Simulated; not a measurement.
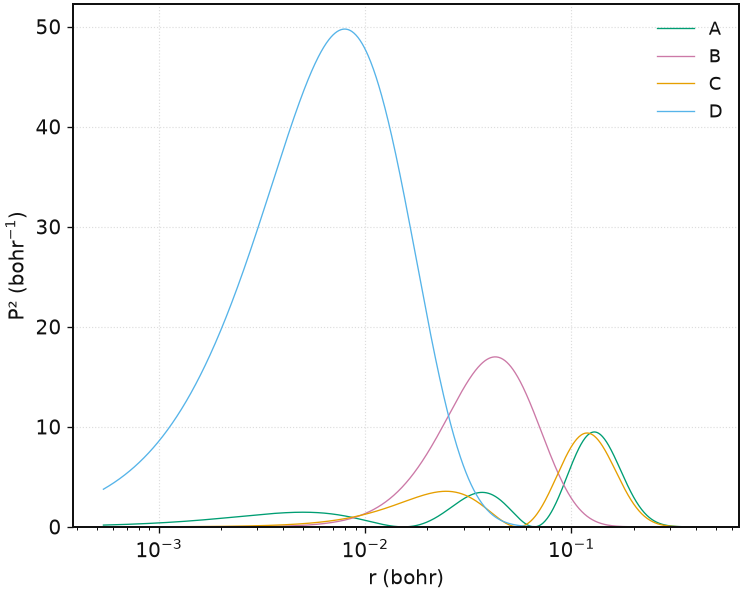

System: Np⁷⁸⁺ (Z = 93, 15 electrons), configuration [Ne] 3s2 3p3 (open shells shared over both j by 2j + 1). Computed with the in-house radial solver: Dirac Kohn-Sham, XLYP, spin-unpolarised, spherical densities, point nucleus.

The plot shows the radial probability densities P² (large components) of 2p3/2, 3s, 3p1/2 and 1s.

Question: Which curve belongs to which orbital?

Answer: A is 3s; B is 2p3/2; C is 3p1/2; D is 1s. 1s: outer maximum at 0.00795 bohr, ⟨r⟩ = 0.0134 bohr, 0 nodes, eigenvalue −126.4 keV; 2p3/2: outer maximum at 0.0427 bohr, ⟨r⟩ = 0.0545 bohr, 0 nodes, eigenvalue −24.56 keV; 3p1/2: outer maximum at 0.119 bohr, ⟨r⟩ = 0.126 bohr, 1 node, eigenvalue −11.53 keV; 3s: outer maximum at 0.129 bohr, ⟨r⟩ = 0.135 bohr, 2 nodes, eigenvalue −11.79 keV.

Cost: the run behind this took 0.09 s of wall time on one thread (processor not recorded).
